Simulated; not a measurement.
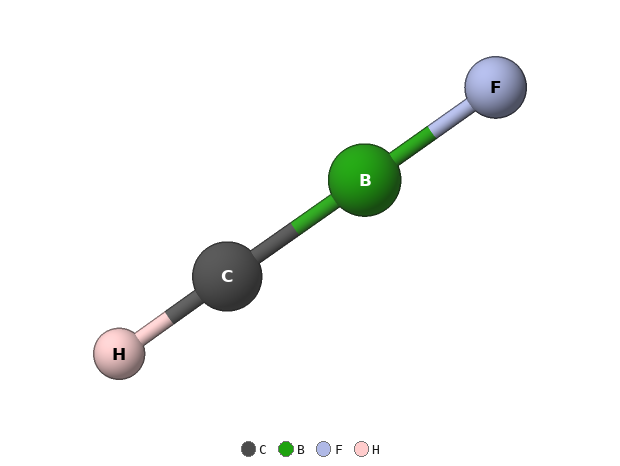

State: neutral, doublet. Computed geometry: PBE0-D4/def2-TZVP optimisation. No frequency run is at hand to confirm it as a minimum. Properties computed with UKS PBE0-D4/def2-TZVPP.

Computed properties:

The species is CHBF.
- HOMO energy (Kohn–Sham orbital): −6.70 eV
- ⟨S²⟩ of the determinant: 0.754

Timing: the PBE0-D4/def2-TZVPP run behind this (4 atoms in its input) needed 26 s on 2 threads of Intel Xeon Platinum 8488C. The host was shared, so the time is rough. The program was a development build.
